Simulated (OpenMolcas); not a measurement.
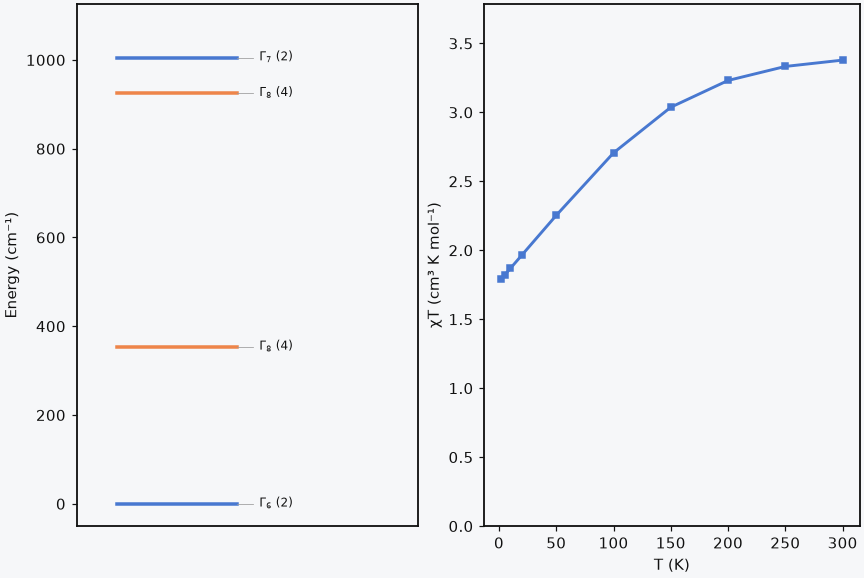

Levels of a 3d ion of charge +2 as a dopant in LiF, a cluster with its 6 nearest F⁻ at 1.906 Å (octahedron) embedded in model potentials and point charges; the geometry was set, not optimised. Labels give the representation in O, Td, D4 or D3 as the site allows (double group for half-integer spin) where it could be assigned and, in brackets, the degeneracy; spin-free states, where drawn, share the zero of the spin-orbit levels. Level of the calculation: state-averaged CASSCF, the open shell active, basis ANO-RCC-VDZP on all atoms, DKH2 scalar Hamiltonian, spin-orbit coupling by RASSI with atomic mean-field integrals (OpenMolcas). Powder susceptibility by Van Vleck's formula.

Which ion is the dopant?

Co²⁺ (3d⁷). The ground level is Γ₆, a Kramers doublet, 100 % from states of spin multiplicity 4. Its principal g values are 4.35, 4.35 and 4.35, isotropic. The next level lies at 354 cm⁻¹ (Γ₈). χT is 1.79 cm³ K mol⁻¹ at 2 K and 3.38 at 300 K, an effective moment of 5.20 μB. The active orbitals hold 93 to 97 % metal character (Löwdin), and the Mulliken charge of the metal is +1.52.

Limits of the model: small active space favours high spin, ground spin may be wrong; the geometry is set by hand, with no relaxation and no charge compensation.

Timing: the OpenMolcas run behind this (19 atoms in its input) took 28 s on one thread of Arm Neoverse N1. The command was `OMP_NUM_THREADS=1 MOLCAS_MEM=2457 MOLCAS_PROJECT=a pymolcas a.inp > a.log`. The host was shared with other jobs, which can slow a run.
